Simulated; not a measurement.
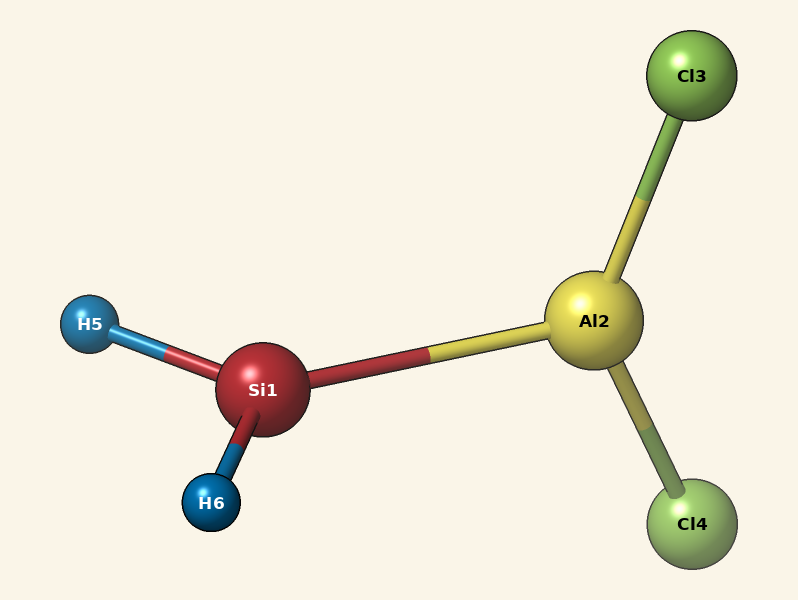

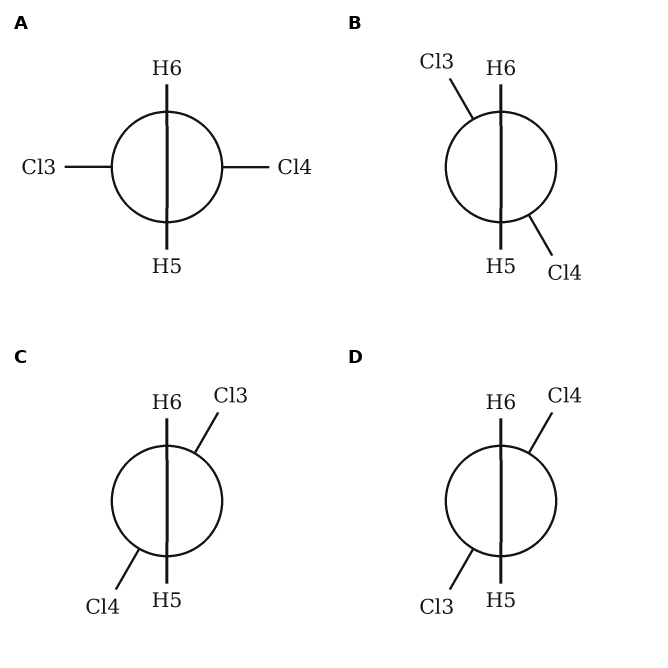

Depth is shown by fading: the farther an atom, the more it takes the colour of the background. Bonds that would overlap in a projection are set slightly apart. State: charge +1, singlet. The computed structure is the end point of a PBE0-D4/def2-TZVP optimisation. No frequency run is at hand to confirm it as a minimum.

Which Newman projection shows the view along Si1–Al2, with Si1 in front?

Answer. A. The torsion angle H5–Si1–Al2–Cl3 is 90°, about perpendicular.

Cost: the PBE0-D4/def2-TZVP relaxation behind this (6 atoms in its input) took 90 s of wall time on 2 threads of Arm Neoverse V1. The host was shared, and the program was a development build.
